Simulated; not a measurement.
**CHClFNOSi: single-point calculation**

- system: CHClFNOSi, SMILES O=C=N[SiH](F)Cl
- method: PBE/def2-SVP, RKS

The geometry was optimised with B3LYP/def2-SVP.

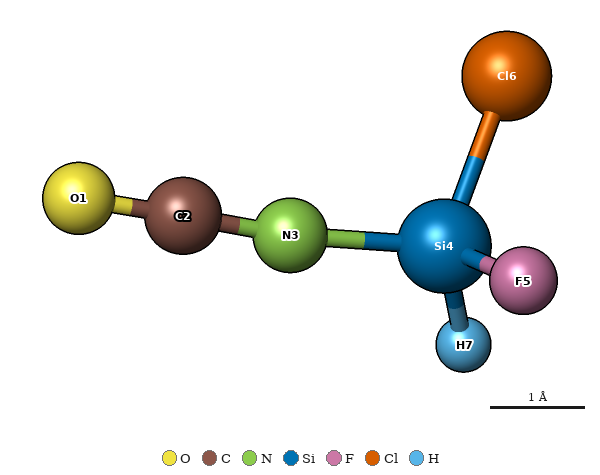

**Figure 1.** The structure as given in the input (ball-and-stick view, seen at a tilt; atoms are numbered from 1 in the order of the input).

Input:
```yaml
crystal:
  periodic: [false, false, false]
  atoms:
    - {symbol: O, position_ang: [0.865979, -2.528914, 1.526115]}
    - {symbol: C, position_ang: [0.528830, -1.609688, 0.891047]}
    - {symbol: "N", position_ang: [0.174084, -0.673636, 0.224431]}
    - {symbol: Si, position_ang: [-0.291864, 0.754093, -0.572693]}
    - {symbol: F, position_ang: [0.951348, 1.261263, -1.467359]}
    - {symbol: Cl, position_ang: [-0.721756, 2.215272, 0.803829]}
    - {symbol: H, position_ang: [-1.445421, 0.513410, -1.451070]}
basis:
  gaussian:
    orbitals: def2-SVP
magnetization:
  spin_polarized: false
  initial_magnetization: 0
hamiltonian:
  xc: pbe
```

Machine: 1 thread of Arm Neoverse V1, 24 GiB of memory available, shared host.

Run as:
```bash
dft run molecule.yaml --threads 1 --pin off --max-ram 3480MiB --events-out events.jsonl --progress --plain --runs-dir runs
```

What the program printed:
```
Functional definition: PBE
  name "PBE"
  parameter kappa = 0.804
  parameter beta = 0.06672455060314922
  exchange = pbe_x(kappa = kappa, mu = beta*pi^2/3)
  correlation = pbe_c(beta = beta)
1070 factors; their error is unknown
mean field evaluation 1: about -27675.7883 eV, gradient 6.3e1 eV
mean field evaluation 2: about -27661.3231 eV, gradient 1.1e2 eV
mean field evaluation 4: about -27682.8377 eV, gradient 4.4e0 eV
mean field evaluation 8: about -27682.8862 eV, gradient 1.9e-1 eV
mean field evaluation 16: about -27682.8189 eV, gradient 5.1e-5 eV
mean field -27682.81885674 eV, -1017.3248288966 hartree, gradient 5.1e-5 eV, S^2 0.000000; 0 other end points of the search recorded, 0 dependent functions left out
reference -27682.81888365 eV, -1017.3248298856 hartree; 31, 31 occupied and 66, 66 virtual orbitals, 1070 factors
Total energy: -27682.81888365 eV, -1017.3248298856 hartree
```

Key numbers:

```json
{"quantity": "outcome", "value": "converged"}
{"quantity": "total energy", "value": "−1017.324830 hartree"}
{"quantity": "basis functions", "value": "97"}
{"quantity": "SCF solution under orbital rotations", "value": "stable"}
{"quantity": "wall time", "value": "2 s"}
{"quantity": "peak memory", "value": "0.12 GiB"}
```
